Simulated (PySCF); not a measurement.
# Excited-state calculation, with input and output: C3H12OSi2

The run: excited-state calculation of C3H12OSi2. Method and program: TDDFT PBE0/def2-SVPD, vertical, gas phase, core orbitals frozen in the response (PySCF 2.14.0).

The geometry comes from this level: GFN2-xTB. It belongs to a series of runs on one base structure; here: PBE0/def2-SVPD; 12 states; conv 1e-08.

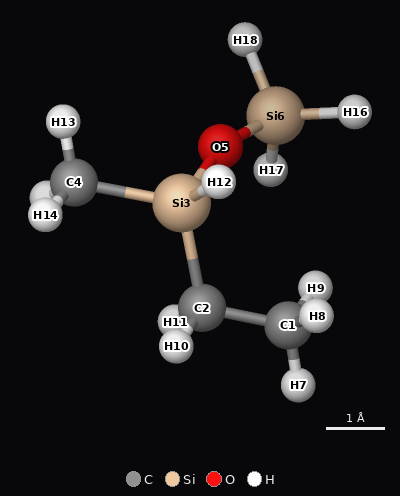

The input geometry (ball-and-stick view, seen at a tilt; atoms are numbered from 1 in the order of the input).

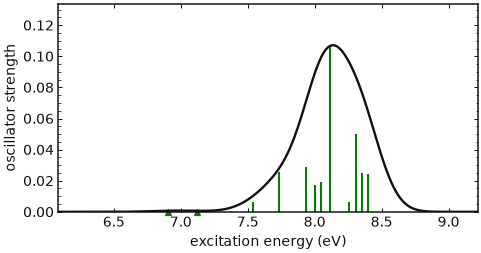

Computed excitations as sticks (degenerate states added up, dark ones marked on the axis), with a Gaussian envelope of 0.35 eV full width at half maximum, scaled to the tallest. Of the 12 states the lowest lies at 6.91 eV (f = 0.001); the strongest line is at 8.11 eV, or 153 nm (f = 0.107).

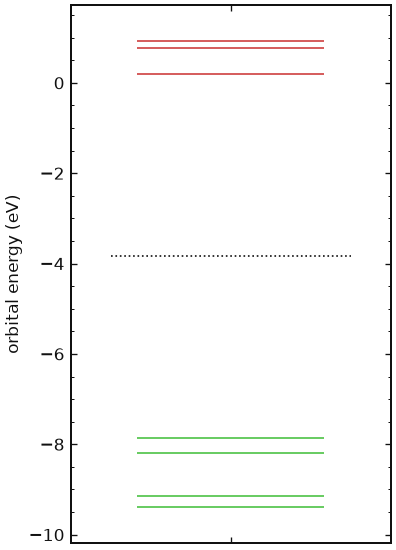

Orbital energies near the frontier; the dotted line parts filled from empty levels, and levels within 0.02 eV of each other stand side by side. Highest filled −7.87 eV, lowest empty 0.20 eV, 8.07 eV apart.

The input and output of the run follow.

**The input**
```
{"job": {"kind": "uv", "xc": "PBE0", "basis": "def2-SVPD", "nstates": 12, "ntriplets": 0, "tda": false, "scf": {"conv": 1e-08}}, "charge": 0, "multiplicity": 1}
C     -1.105259    -1.967450    -0.049952
C     -1.429750    -0.556493    -0.529514
Si    -0.239482     0.755284     0.172066
C     -0.619750     2.476189    -0.526966
O      1.284945     0.380168    -0.254890
Si     2.577224    -0.464688    -0.736388
H     -1.779855    -2.697487    -0.495358
H     -1.196579    -2.033849     1.031801
H     -0.085160    -2.232829    -0.320124
H     -2.456950    -0.314952    -0.252311
H     -1.393827    -0.540608    -1.621192
H     -0.240471     0.744070     1.640027
H      0.115330     3.199670    -0.189498
H     -1.595886     2.821984    -0.203371
H     -0.610487     2.482551    -1.613146
H      2.901103    -1.424692     0.318771
H      2.239467    -1.153496    -1.983244
H      3.626628     0.532943    -0.927887
```

The first line tells a small driver script what to run in PySCF; the rest is the geometry in Å.

Launched with:
```bash
OMP_NUM_THREADS=1 python <driver script> task.json out
```

**What the program printed**
```
final grid: 133152 points
cycle   1  E = -774.9151250517  dE =  2.908e-01  |g| = 7.979e-01  |ddm| = 5.967e+00
cycle   2  E = -774.7171452276  dE =  1.980e-01  |g| = 1.271e+00  |ddm| = 2.305e+00
cycle   3  E = -775.0418885494  dE = -3.247e-01  |g| = 1.365e-01  |ddm| = 1.522e+00
cycle   4  E = -775.0457776456  dE = -3.889e-03  |g| = 4.341e-02  |ddm| = 2.512e-01
cycle   5  E = -775.0462568956  dE = -4.793e-04  |g| = 5.711e-03  |ddm| = 6.346e-02
cycle   6  E = -775.0462657190  dE = -8.823e-06  |g| = 1.672e-03  |ddm| = 1.862e-02
cycle   7  E = -775.0462664502  dE = -7.313e-07  |g| = 4.123e-04  |ddm| = 2.926e-03
cycle   8  E = -775.0462664935  dE = -4.330e-08  |g| = 1.062e-04  |ddm| = 7.514e-04
cycle   9  E = -775.0462664965  dE = -2.961e-09  |g| = 1.990e-05  |ddm| = 2.693e-04
converged SCF energy = -775.0462664965

Static polarisability (au): isotropic 90.934, principal 81.303 93.551 97.947

Singlet excitations
state   eV       nm        f      main configurations
  1   6.9055    179.5   0.00111   H->L 0.95
  2   7.1193    174.2   0.00066   H-1->L 0.93
  3   7.5425    164.4   0.00603   H->L+1 0.82, H->L+3 0.10
  4   7.7332    160.3   0.02550   H->L+2 0.88
  5   7.9364    156.2   0.02859   H-1->L+1 0.86
  6   7.9995    155.0   0.01739   H->L+3 0.66, H-2->L 0.18
  7   8.0506    154.0   0.01907   H-2->L 0.64, H->L+3 0.14
  8   8.1111    152.9   0.10712   H-1->L+2 0.87
  9   8.2579    150.1   0.00659   H-1->L+3 0.37, H-3->L 0.23, H->L+4 0.18
 10   8.3115    149.2   0.05034   H->L+4 0.50, H->L+5 0.20, H-3->L 0.12
 11   8.3555    148.4   0.02527   H->L+5 0.51, H->L+4 0.21, H-1->L+3 0.12
 12   8.3980    147.6   0.02461   H-3->L 0.40, H-1->L+3 0.31, H->L+5 0.17
```

**Results in brief**

```tsv
quantity	value
outcome	converged
total energy	−775.046266 hartree
HOMO	−7.87 eV
LUMO	0.20 eV
dipole moment	0.79 D
mean polarisability	90.93 a.u.
lowest excitation	6.91 eV
hardware	1 CPU thread, shared host
wall time	41 s
peak memory	0.95 GiB
```

**Notes**

Settings chosen away from the usual ones: PBE0/def2-SVPD; 12 states; conv 1e-08.

Hardware: one thread of Arm Neoverse V1. The machine was shared with other jobs.
